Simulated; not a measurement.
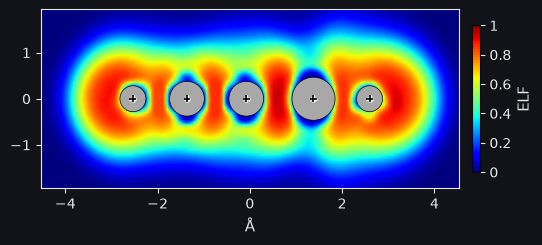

The electron localisation function on a plane through atoms (crosses mark nuclei in the plane; grey discs cover the cores).

Method: isolated molecule in a Gaussian basis; Kohn-Sham density functional theory, functional PBE0.

Candidates:
A. C2BO2 (SMILES O=B[C]=C=O) (doublet)
B. C2BCl (SMILES ClC1=[B-]=[C]1) (charge −1, doublet)
C. H6PSi2 (SMILES [SiH3][SiH2][PH]) (doublet)

Q: Which candidate gave the map?

A: Candidate A: C2BO2 on a plane that holds the molecular axis, which holds C, B and O. C–O (1.17 Å): the ELF peaks at about 0.85 between the atoms: a short, multiple covalent bond. B–O (1.21 Å): the ELF peaks at about 0.85 between the atoms (a short, strongly polar bond).

Run times: 3 timed runs behind this (inputs of 4 to 9 atoms) took 9 to 12 s of wall time each, on 1 to 2 threads of Arm Neoverse V1. The hosts were shared, so the times are rough. The program was a development build.
